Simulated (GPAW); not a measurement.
# A GW run on CdS (honeycomb monolayer) in GPAW, with inputs changed, part 2 of 2

A base run on CdS (honeycomb monolayer), then changed inputs.

GPAW 26.7.0; LDA and many-body steps on it, plane waves. Known limits of the many-body steps: not at the basis limit; no spin-orbit coupling.

So far. Step 4 (Wider window of levels): Against G0W0 in GPAW (6×6×1 mesh, 97 bands, screening to 40 eV, full frequency, Hilbert transform), the gap moves by +0.000 eV. Step 5 (Treatment of q = 0): Against G0W0 in GPAW (6×6×1 mesh, 97 bands, screening to 40 eV, full frequency, Hilbert transform), the gap moves by +0.815 eV.

## 7. No empty band in the sums

Level of this step: G0W0 on LDA, plane waves, PAW (GPAW).

run.py

```python
import json
import numpy as np
from gpaw.mpi import world
from gpaw.response.g0w0 import G0W0

gw = G0W0('full.gpw',
    filename='gw',
    kpts=[0],
    bands=(7, 11),
    ecut=40,
    nbands=9,
    truncation='2D',
    integrate_gamma='sphere',
    q0_correction=True,
    frequencies={'type': 'nonlinear', 'domega0': 0.15, 'omega2': 15.0},
    eta=0.1,
    nblocksmax=True)
gw.calculate()
res = {mode: {k: v for k, v in r.items() if k != 'sigma_eskwn'}
       for mode, r in gw.all_results.items()}

if world.rank == 0:
    with open('result.json', 'w') as f:
        json.dump(res, f, default=lambda x: x.tolist())
```

Started as:

```bash
mpirun -n 8 gpaw python run.py
```

Numbers of over 12 decimals in the logs are rounded to 6 here.

Log:

```text
Using integrator: PointIntegrator
NonLinearFrequencyDescriptor(from 0.000 to 12.244 eV, 62 points)
Nonperiodic BCs:  [False False  True]
Using integrator: PointIntegrator
NonLinearFrequencyDescriptor(from 0.000 to 12.244 eV, 62 points)
Nonperiodic BCs:  [False False  True]
Applying analytical 2D correction to W:
    Evaluating Gamma point contribution to W on a 17x17x1 grid
  ___  _ _ _
 |   || | | |
 | | || | | |
 |__ ||_____|
 |___|

BZ k-points: Symmetries present (total): 6

  [... matrices ...]
36 k-points: 6 x 6 x 1 Monkhorst-Pack grid + [1/12,1/12,0.000000]
7 k-points in the irreducible part of the Brillouin zone
       k-points in crystal coordinates                weights
   0:     0.00000000    0.00000000    0.00000000          1/36
   1:     0.16666667    0.00000000    0.00000000          6/36
   2:     0.33333333   -0.16666667    0.00000000          6/36
   3:     0.33333333    0.00000000    0.00000000          6/36
   4:     0.33333333    0.33333333    0.00000000          2/36
   5:     0.50000000    0.33333333    0.00000000         12/36
   6:     0.50000000    0.50000000    0.00000000          3/36

Distributing spins, k-points and bands (1 x 1 x 4) over 1 process
Number of blocks: 8

Quasi particle states:
k-points (IBZ indices): [0]
Band range: (7, 11)
  [... matrices ...]
Computational parameters:
Plane wave cut-off: 40 eV
Number of bands: 9
Coulomb cutoff: 2D
Broadening: 0.1 eV

fxc modes: GW
Kernel: RPA
Using full-frequency real axis integration
Summing all q:

Calculating screened Coulomb potential
2D Coulomb truncation
NonLinearFrequencyDescriptor(from 0.000 to 12.244 eV, 62 points)
Removing empty qpoint cache files...

Calculating chi0 body with:
    Ground state adapter containing:
    Number of spins: 1
    Number of kpoints: 36
    Number of irreducible kpoints: 7
    Number of completely occupied states: 9
    Number of partially occupied states: 9
    Occupied states memory: 3.391479 M / cpu

    Linear response parametrization:
    q_c: [1.3877787807814457e-17, 1.3877787807814457e-17, 0.0]
    Number of frequency points: 62
    Planewave cutoff: 40.0
    Number of bands: 9
    Number of planewaves: 95
    Broadening (eta): 0.1
    comm.size: 8
    kncomm.size: 1
    blockcomm.size: 8

    Memory estimate of potentially large arrays:
        chi0_wGG: 1.067257 M / cpu
Integrating chi0 body.

Symmetries of q_c:
    Direct symmetries (Uq -> q): 6
    Indirect symmetries (TUq -> q): 6
In total 12 allowed symmetries.

  [... matrices ...]
7 groups of equivalent kpoints. 80.555556% reduction.

Integral kind: spectral function
Integrating chi0 head and wings.

Symmetries of q_c:
    Direct symmetries (Uq -> q): 6
    Indirect symmetries (TUq -> q): 6
In total 12 allowed symmetries.

  [... matrices ...]
7 groups of equivalent kpoints. 80.555556% reduction.

Integral kind: spectral function wings

Calculating chi0 body with:
    Ground state adapter containing:
    Number of spins: 1
    Number of kpoints: 36
    Number of irreducible kpoints: 7
    Number of completely occupied states: 9
    Number of partially occupied states: 9
[... the further q-points ...]

Results:
f:      Occupation numbers
eps:     KS-eigenvalues [eV]
vxc:     KS vxc [eV]
exx:     Exact exchange [eV]
sigma:   Self-energies [eV]
dsigma:  Self-energy derivatives
Z:       Renormalization factors
qp:      QP-energies [eV]

k-point 0 (0): (0.000, 0.000, 0.000)                GW
band       f     eps     vxc     exx   sigma  dsigma       Z      qp
                                                                   GW
   7   1.000  -3.239 -18.973 -21.512   0.000   0.000   1.000  -5.778
   8   1.000  -3.239 -18.973 -21.512   0.000   0.000   1.000  -5.778
   9   0.000  -1.657 -12.814  -8.533   0.000   0.000   1.000   2.624
  10   0.000   2.020  -4.514  -2.208   0.000   0.000   1.000   4.326
```

The job ended after 8 s (8 MPI ranks of Arm Neoverse V1, shared host; peak memory 2.2 GiB; 63 s of CPU time).

The run ended normally, though the input holds a fault or crude settings.

The fault put into this input: no empty band in the sums. It printed a gap of 8.40 eV, an artefact of the input.

## 8. Unknown kernel

This step: G0W0 with a vertex from the B3LYP kernel on LDA, plane waves, PAW.

Edit run.py of step 7 so:

```diff
@@ -10,3 +10,3 @@
     ecut=40,
-    nbands=9,
+    nbands=97,
     truncation='2D',
@@ -16,3 +16,4 @@
     eta=0.1,
-    nblocksmax=True)
+    nblocksmax=True,
+    xc='B3LYP')
 gw.calculate()
```

Started as:

```bash
mpirun -n 8 gpaw python run.py
```

Log:

```text
Using integrator: PointIntegrator
NonLinearFrequencyDescriptor(from 0.000 to 53.527 eV, 145 points)
Nonperiodic BCs:  [False False  True]
Using integrator: PointIntegrator
NonLinearFrequencyDescriptor(from 0.000 to 53.527 eV, 145 points)
Nonperiodic BCs:  [False False  True]

--- the script ended with ---
AttributeError: 'XCFlags' object has no attribute 'xc'
```

Wall time 13 s (8 MPI ranks); peak memory 1.4 GiB.

The run stopped with an error after 13 s.

The program's words: AttributeError: 'XCFlags' object has no attribute 'xc'

The fault put into this input: unknown kernel.

## 9. The runs together

Times are wall times on 8 MPI ranks of Arm Neoverse V1, shared host, good to a factor of about two.

```tsv
run	mesh	bands	screening cutoff (eV)	DFT gap (eV)	gap on the mesh (eV)	direct (eV)	time
base	6×6×1	97	40	1.582	3.623	3.623	19 s
low response cutoff	6×6×1	97	30	1.582	3.587	3.587	18 s
wider window of levels	6×6×1	97	40	1.582	3.623	3.623	21 s
treatment of q = 0	6×6×1	97	40	1.582	4.437	4.437	19 s
fewer bands	6×6×1	13	40	1.582	4.240	4.240	9.3 s
```

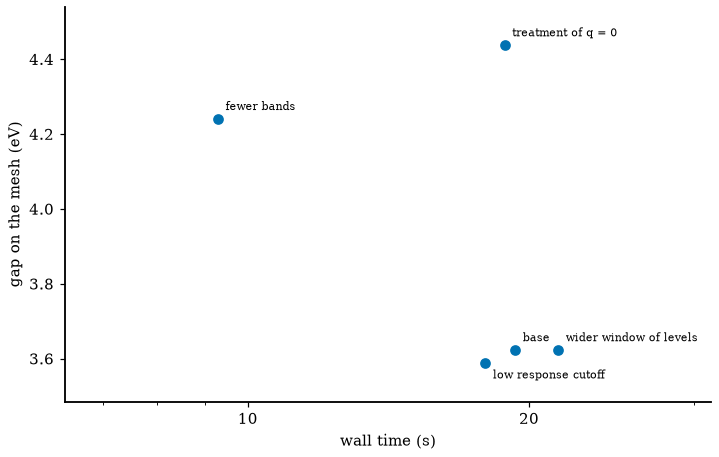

Result against wall time.

## 10. Results

| Item | Value |
| --- | --- |
| base | 3.623 eV |
| low response cutoff | 3.587 eV |
| wider window of levels | 3.623 eV |
| treatment of q = 0 | 4.437 eV |
| fewer bands | 4.240 eV |
| known limits | not at the basis limit; no spin-orbit coupling |

In words: Low response cutoff: −0.035 eV against base (keys changed: ecut_chi). Wider window of levels: no change against base (keys changed: bands). Treatment of q = 0: +0.815 eV against base (keys changed: q0_correction). Fewer bands: +0.618 eV against base (keys changed: nbands). Bands and cutoff are finite, so the gap is not at the basis limit. The miss can reach some tenths of an eV and take either sign; the mesh is an error of its own. These stock PAW sets were not made for GW. In the G0W0 runs levels were corrected at 1 k point alone, so a gap called «on the mesh» is the least over those, and an edge elsewhere would be missed. The many-body steps are scalar-relativistic: spin-orbit coupling is not in them.

[Paths, hosts, dates, memory and timing lines, banners, echoed tables and standing remarks are left out of the program output.]

[Logs are printed without paths, hosts, clocks, repeated set-up lines and the standing remarks that a program may print on its own settings, such as how far it seeks lower states.]

[Runs of the session that timed out or met a known fault of the program may be left out.]

[Hosts, paths, dates, database ids (printed as entryN), source tags and the programs' standing remarks are cut or masked in the printed files.]
